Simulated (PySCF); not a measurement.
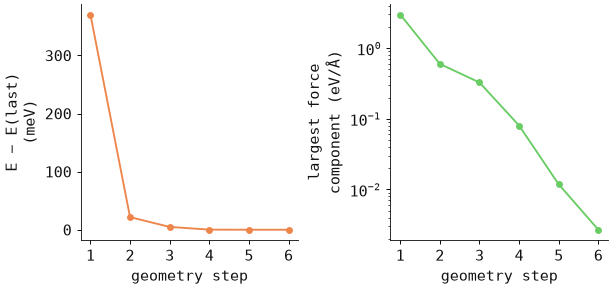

History of a geometry optimisation. The start has point group C∞v, which is kept. A held symmetry can leave a saddle point.

The run: ISCl molecule, by PySCF 2.14.0, RKS-based PBE0, I def2-TZVP with ECP28, S def2-TZVP, Cl def2-TZVP; non-relativistic Hamiltonian with scalar-relativistic core potentials; density fitting.

Question: How did it end, and what did it gain?

Answer: The optimisation met its thresholds at geometry 6, counting the start as the first. The energy fell by about 370 meV from the first step to the last. The largest force component goes from about 3 eV/Å at the start to 2.7 × 10⁻³ eV/Å at the end.

The PySCF run behind this (3 atoms in its input) needed 17 s of wall time on 2 threads of Arm Neoverse V1. The host was shared with other jobs.
